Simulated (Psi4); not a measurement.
## Run report: CH₂NSn, single-point calculation

- system: CH₂NSn, multiplicity 2
- method: r2SCAN/def2-TZVP, UKS, core potentials def2 (Psi4 1.11)

The geometry comes from this level: PBE0-D4/def2-TZVP.

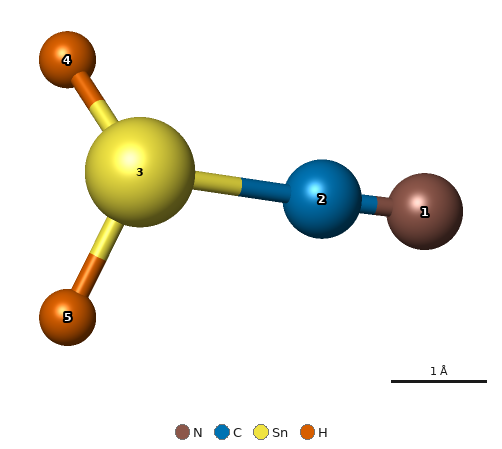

Figure 1. The input geometry (ball-and-stick view, seen at a tilt; atoms are numbered from 1 in the order of the input). Sticks mark near contacts. Bond lengths as drawn: C–N 1.15 Å, C–Sn 2.12 Å and H–Sn 1.71 Å.

Input file (input.inp):
```
memory 1600 mb

molecule {
  0 2
  N      0.833800    -1.535700     1.665600
  C      0.506000    -0.851500     0.796000
  Sn     0.009600     0.331100    -0.886300
  H     -1.648500     0.038200    -1.184000
  H      0.349000     1.944400    -0.432600
  symmetry c1
}

set basis def2-TZVP
set reference uks
set scf_type df
set guess core

result, w = energy('r2scan', return_wfn=True)
print_variables()
```

Command:
```bash
psi4 -i input.inp -o input.out -n 1
```

Log:
```
Psi4 1.11 release

   => Loading Basis Set <=

    Name: DEF2-TZVP
    Role: ORBITAL
    Keyword: BASIS

    !!!  WARNING: ECP capability is in beta. Please check occupations closely.  !!!

         ---------------------------------------------------------
                                   SCF
                              UKS Reference
                        1 Threads,   1525 MiB Core
         ---------------------------------------------------------

  ==> Geometry <==

    Molecular point group: c1
    Full point group: C1

    Geometry (in Angstrom), charge = 0, multiplicity = 2:

       Center              X                  Y                   Z               Mass
    ------------   -----------------  -----------------  -----------------  -----------------
         N            0.714890822491    -1.603136112050     2.172783488986    14.003074004430
         C            0.387090822491    -0.918936112050     1.303183488986    12.000000000000
         SN          -0.109309177509     0.263663887950    -0.379116511014   119.902201630000
         H           -1.767409177509    -0.029236112050    -0.676816511014     1.007825032230
         H            0.230090822491     1.876963887950     0.074583488986     1.007825032230

  Running in c1 symmetry.

  Rotational constants: A =      3.10841  B =      0.09820  C =      0.09661 [cm^-1]
  Rotational constants: A =  93187.79463  B =   2944.07152  C =   2896.33817 [MHz]
  Nuclear repulsion =   94.907877767547262

  Charge       = 0
  Multiplicity = 2
  Electrons    = 37
  Nalpha       = 19
  Nbeta        = 18

  ==> Algorithm <==

  SCF Algorithm Type is DF.
  DIIS enabled.
  MOM disabled.
  Fractional occupation disabled.
  Guess Type is CORE.
  Energy threshold   = 1.00e-06
  Density threshold  = 1.00e-06
  Integral threshold = 1.00e-12

  ==> Primary Basis <==

  Basis Set: DEF2-TZVP
    Blend: DEF2-TZVP
    Number of shells: 46
    Number of basis functions: 124
    Number of Cartesian functions: 143
    Spherical Harmonics?: true
    Max angular momentum: 3

  Core potential: DEF2-TZVP
    Number of shells: 4
    Number of ECP primitives: 18
    Number of ECP core electrons: 28
    Max angular momentum: 3

  ==> DFT Potential <==

   => LibXC <=

    Version 7.1.2

   => Composite Functional: R2SCAN <=

    r2SCAN Meta-GGA XC Functional  (0.1021/acs.jpclett.0c02405)

    Deriv               =              1
    GGA                 =           TRUE
    Meta                =           TRUE

    Exchange Hybrid     =          FALSE
    MP2 Hybrid          =          FALSE

   => Exchange Functionals <=

    1.0000   XC_MGGA_X_R2SCAN

   => Correlation Functionals <=

    1.0000   XC_MGGA_C_R2SCAN

   => LibXC Density Thresholds  <==

    XC_MGGA_C_R2SCAN:  1.00E-15
    XC_MGGA_X_R2SCAN:  1.00E-11

   => Molecular Quadrature <=

    Radial Scheme          =       TREUTLER
    Pruning Scheme         =           NONE
    Nuclear Scheme         =       TREUTLER

    Blocking Scheme        =         OCTREE
    BS radius alpha        =              1
    Pruning alpha          =              1
    Radial Points          =             75
    Spherical Points       =            302
    Total Points           =         109383
    Total Blocks           =            870
    Max Points             =            256
    Max Functions          =            122
    Weights Tolerance      =       1.00E-15

   => Loading Basis Set <=

    Name: (DEF2-TZVP AUX)
    Role: JKFIT
    Keyword: DF_BASIS_SCF

  ==> Integral Setup <==

  DFHelper Memory: AOs need 0.050 GiB; user supplied 0.353 GiB.
  SCF_SUBTYPE=INCORE selected. In-core MEM_DF algorithm will be used.
  Using in-core AOs.

  ==> MemDFJK: Density-Fitted J/K Matrices <==

    J tasked:                   Yes
    K tasked:                    No
    wK tasked:                   No
    Memory [MiB]:               361
    Algorithm:                 Core
    Schwarz Cutoff:           1E-12
    Mask sparsity (%):       2.4714
    Fitting Condition:        1E-10

   => Auxiliary Basis Set <=

  Basis Set: (DEF2-TZVP AUX)
    Blend: DEF2-UNIVERSAL-JKFIT
    Number of shells: 108
    Number of basis functions: 406
    Number of Cartesian functions: 531
    Spherical Harmonics?: true
    Max angular momentum: 5

  Cached 100.0% of DFT collocation blocks in 0.765 [GiB].

  Minimum eigenvalue in the overlap matrix is 5.0964775788E-04.
  Reciprocal condition number of the overlap matrix is 9.2607902420E-05.
    Using symmetric orthogonalization.

  ==> Pre-Iterations <==

  SCF Guess: Core (One-Electron) Hamiltonian.

   -------------------------------------------------------
    Irrep   Nso     Nmo     Nalpha   Nbeta   Ndocc  Nsocc
   -------------------------------------------------------
     A        124     124      19      18      18       1
   -------------------------------------------------------
    Total     124     124      19      18      18       1
   -------------------------------------------------------

  ==> Iterations <==

                           Total Energy        Delta E     RMS |[F,P]|

   @DF-UKS iter   1:  -220.73150049755122   -2.20732e+02   7.27531e-02 ADIIS/DIIS
   @DF-UKS iter   2:    -9.39903586684742    2.11332e+02   1.13887e-01 ADIIS
   @DF-UKS iter   3:  -265.85089483760817   -2.56452e+02   5.62730e-02 ADIIS/DIIS
   @DF-UKS iter   4:  -297.05627032504731   -3.12054e+01   3.61812e-02 ADIIS/DIIS
   @DF-UKS iter   5:  -280.69286525444551    1.63634e+01   3.43349e-02 ADIIS/DIIS
   @DF-UKS iter   6:  -302.89735228390572   -2.22045e+01   1.82388e-02 ADIIS/DIIS
   @DF-UKS iter   7:  -307.72964072227506   -4.83229e+00   9.22738e-03 ADIIS/DIIS
   @DF-UKS iter   8:  -306.35166172166203    1.37798e+00   1.47167e-02 ADIIS/DIIS
   @DF-UKS iter   9:  -308.30844531635813   -1.95678e+00   2.11093e-03 ADIIS/DIIS
   @DF-UKS iter  10:  -308.34894085707697   -4.04955e-02   9.44556e-04 ADIIS/DIIS
   @DF-UKS iter  11:  -308.35546950543977   -6.52865e-03   4.13820e-04 ADIIS/DIIS
   @DF-UKS iter  12:  -308.35646722981272   -9.97724e-04   8.13512e-05 DIIS
   @DF-UKS iter  13:  -308.35654291330769   -7.56835e-05   2.50126e-05 DIIS
   @DF-UKS iter  14:  -308.35655192318126   -9.00987e-06   1.10535e-05 DIIS
   @DF-UKS iter  15:  -308.35655436538372   -2.44220e-06   5.15026e-06 DIIS
   @DF-UKS iter  16:  -308.35655510304639   -7.37663e-07   2.57509e-06 DIIS
   @DF-UKS iter  17:  -308.35655535083981   -2.47793e-07   6.73906e-07 DIIS
  Energy and wave function converged.

  ==> Post-Iterations <==

   Electrons on quadrature grid:
      Nalpha   =   19.0000004530 ; deviation = 4.530e-07
      Nbeta    =   18.0000006761 ; deviation = 6.761e-07
      Ntotal   =   37.0000011290 ; deviation = 1.129e-06

   @Spin Contamination Metric:   3.443086779E-03
   @S^2 Expected:                7.500000000E-01
   @S^2 Observed:                7.534430868E-01
   @S   Expected:                5.000000000E-01
   @S   Observed:                5.000000000E-01

    Orbital Energies [Eh]
    ---------------------

    Alpha Occupied:

       1A    -14.163565     2A    -10.061151     3A     -5.076141
       4A     -3.417430     5A     -3.414684     6A     -3.411962
       7A     -1.007067     8A     -1.004661     9A     -1.004409
      10A     -1.000509    11A     -0.999984    12A     -0.868279
      13A     -0.544021    14A     -0.408487    15A     -0.351055
      16A     -0.330382    17A     -0.318848    18A     -0.315386
      19A     -0.234033

    Alpha Virtual:

      20A     -0.042034    21A     -0.039990    22A     -0.026762
      23A      0.014721    24A      0.037642    25A      0.089851
      26A      0.094407    27A      0.102488    28A      0.110375
      29A      0.177231    30A      0.188445    31A      0.207641
      32A      0.282252    33A      0.285827    34A      0.309188
      35A      0.329278    36A      0.330022    37A      0.356401
      38A      0.386484    39A      0.406992    40A      0.435127
      41A      0.517631    42A      0.518599    43A      0.585649
      44A      0.598968    45A      0.634862    46A      0.654007
      47A      0.671113    48A      0.689615    49A      0.707939
      50A      0.736779    51A      0.743190    52A      0.768705
      53A      0.807790    54A      0.851419    55A      0.932966
      56A      1.034037    57A      1.056549    58A      1.061066
      59A      1.072623    60A      1.128886    61A      1.172142
      62A      1.223156    63A      1.226700    64A      1.250164
      65A      1.258354    66A      1.339838    67A      1.487897
      68A      1.495931    69A      1.528779    70A      1.607445
      71A      1.664844    72A      1.698696    73A      1.722058
      74A      1.735573    75A      1.740162    76A      1.966951
      77A      1.992114    78A      2.169425    79A      2.186882
      80A      2.269558    81A      2.295389    82A      2.303994
      83A      2.342338    84A      2.367197    85A      2.383411
      86A      2.413940    87A      2.519591    88A      2.545061
      89A      2.555313    90A      2.713759    91A      2.736136
      92A      2.746097    93A      2.756594    94A      2.867933
      95A      2.887828    96A      3.039245    97A      3.053549
      98A      3.061648    99A      3.067400   100A      3.343978
     101A      3.430140   102A      3.476326   103A      3.481488
     104A      3.603669   105A      4.062075   106A      4.062361
     107A      4.254549   108A      4.541228   109A      4.542672
     110A      4.703311   111A      4.704285   112A      5.015797
     113A      5.018988   114A      5.538797   115A      5.603032
     116A      5.610204   117A      5.906047   118A     22.433043
     119A     32.023555   120A     36.440651   121A     36.862932
     122A     36.940863   123A     37.271162   124A    113.613851

    Beta Occupied:

       1A    -14.161821     2A    -10.061200     3A     -5.074654
       4A     -3.414736     5A     -3.413787     6A     -3.411429
       7A     -1.003528     8A     -1.000772     9A     -0.999217
      10A     -0.997020    11A     -0.996947    12A     -0.865180
      13A     -0.528584    14A     -0.400058    15A     -0.341739
      16A     -0.323765    17A     -0.315339    18A     -0.311060

    Beta Virtual:

      19A     -0.166212    20A     -0.031023    21A     -0.027227
      22A     -0.009880    23A      0.024496    24A      0.064776
      25A      0.097638    26A      0.109218    27A      0.114969
      28A      0.131139    29A      0.195652    30A      0.197075
      31A      0.232261    32A      0.290464    33A      0.297378
      34A      0.321121    35A      0.335298    36A      0.345659
      37A      0.366619    38A      0.400531    39A      0.423327
      40A      0.439577    41A      0.522838    42A      0.523739
      43A      0.594656    44A      0.604756    45A      0.663782
      46A      0.665441    47A      0.680382    48A      0.699807
      49A      0.719724    50A      0.744736    51A      0.752272
      52A      0.780193    53A      0.818634    54A      0.866912
      55A      0.953752    56A      1.046451    57A      1.071506
      58A      1.074398    59A      1.086713    60A      1.146803
      61A      1.180205    62A      1.229099    63A      1.234125
      64A      1.259398    65A      1.263321    66A      1.345477
      67A      1.490985    68A      1.499349    69A      1.536965
      70A      1.622030    71A      1.678957    72A      1.710168
      73A      1.736251    74A      1.743088    75A      1.748009
      76A      1.970663    77A      2.001228    78A      2.185761
      79A      2.201599    80A      2.270201    81A      2.296659
      82A      2.304692    83A      2.346050    84A      2.368581
      85A      2.386653    86A      2.418629    87A      2.525270
      88A      2.549137    89A      2.559591    90A      2.727182
      91A      2.737832    92A      2.751600    93A      2.776055
      94A      2.871424    95A      2.893468    96A      3.043670
      97A      3.055743    98A      3.062306    99A      3.070406
     100A      3.351210   101A      3.436131   102A      3.481626
     103A      3.485930   104A      3.611042   105A      4.070099
     106A      4.070391   107A      4.259394   108A      4.549603
     109A      4.551021   110A      4.709547   111A      4.710520
     112A      5.019931   113A      5.023377   114A      5.542342
     115A      5.609621   116A      5.612116   117A      5.909005
     118A     22.433088   119A     32.024045   120A     36.439464
     121A     36.861236   122A     36.939921   123A     37.270078
     124A    113.614438

    Final Occupation by Irrep:
              A
    DOCC [    18 ]
    SOCC [     1 ]
    NA   [    19 ]
    NB   [    18 ]

  @DF-UKS Final Energy:  -308.35655535083981

   => Energetics <=

    Nuclear Repulsion Energy =             94.9078777675472622
    One-Electron Energy =                -691.1587635841476640
    Two-Electron Energy =                 318.9677192636694372
    DFT Exchange-Correlation Energy =     -31.0733887979088017
    Empirical Dispersion Energy =           0.0000000000000000
    VV10 Nonlocal Energy =                  0.0000000000000000
    Total Energy =                       -308.3565553508398125

  UHF NO Occupations:
  HONO-2 :   17  A 1.9996460
  HONO-1 :   18  A 1.9991838
  HONO-0 :   19  A 1.0000000
  LUNO+0 :   20  A 0.0008162
  LUNO+1 :   21  A 0.0003540
  LUNO+2 :   22  A 0.0002311
  LUNO+3 :   23  A 0.0002053

Computation Completed

Properties will be evaluated at   0.000000,   0.000000,   0.000000 [a0]

Properties computed using the SCF density matrix

 Multipole Moments:

 ------------------------------------------------------------------------------------
     Multipole            Electronic (a.u.)      Nuclear  (a.u.)        Total (a.u.)
 ------------------------------------------------------------------------------------

 L = 1.  Multiply by 2.5417464519 to convert [e a0] to [Debye]
 Dipole X            :         -6.7715468            6.3960812           -0.3754655
 Dipole Y            :         18.0932376          -17.1723876            0.9208501
 Dipole Z            :        -27.9602842           26.6182836           -1.3420006
 Magnitude           :                                                    1.6703008

 ------------------------------------------------------------------------------------

	total time  =         28 seconds =       0.47 minutes

  Variable Map:
  ----------------------------------------------------------------------------
  "CURRENT ENERGY"              =>    -308.356555350840
  "CURRENT REFERENCE ENERGY"    =>    -308.356555350840
  "DD SOLVATION ENERGY"         =>       0.000000000000
  "DFT FUNCTIONAL TOTAL ENERGY" =>    -308.356555350840
  "DFT TOTAL ENERGY"            =>    -308.356555350840
  "DFT VV10 ENERGY"             =>       0.000000000000
  "DFT XC ENERGY"               =>     -31.073388797909
  "GRID ELECTRONS ALPHA"        =>      19.000000452987
  "GRID ELECTRONS BETA"         =>      18.000000676055
  "GRID ELECTRONS TOTAL"        =>      37.000001129042
  "NUCLEAR REPULSION ENERGY"    =>      94.907877767547
  "ONE-ELECTRON ENERGY"         =>    -691.158763584148
  "PCM POLARIZATION ENERGY"     =>       0.000000000000
  "PE ENERGY"                   =>       0.000000000000
  "SCF ITERATION ENERGY"        =>    -308.356555350840
  "SCF ITERATIONS"              =>      17.000000000000
  "SCF TOTAL ENERGY"            =>    -308.356555350840
  "TWO-ELECTRON ENERGY"         =>     318.967719263669
  "XC GRID RADIAL POINTS"       =>      75.000000000000
  "XC GRID SPHERICAL POINTS"    =>     302.000000000000
  "XC GRID TOTAL POINTS"        =>  109383.000000000000

  Array Variable Map:
  ----------------------------------------------------------------------------
  "CURRENT DIPOLE"              =>      -0.375465514907 ... -1.342000596786 1 by 3
  "SCF DIPOLE"                  =>      -0.375465514907 ... -1.342000596786 1 by 3
  "SCF TOTAL ENERGIES"          =>    -220.731500497551 ... -308.356555350840 1 by 17

    Psi4 run time: 0:00:28.26
```

Results in brief:

| quantity | value |
| --- | --- |
| outcome | converged |
| total energy | −308.356555 hartree |
| basis functions | 124 |
| ⟨S²⟩ | 0.753 |
| dipole moment | 4.25 D |
| hardware | 1 thread of AMD EPYC (Zen 3), 16 GiB of memory available, shared host |
| wall time | 30 s |
| peak memory | 1 GiB |
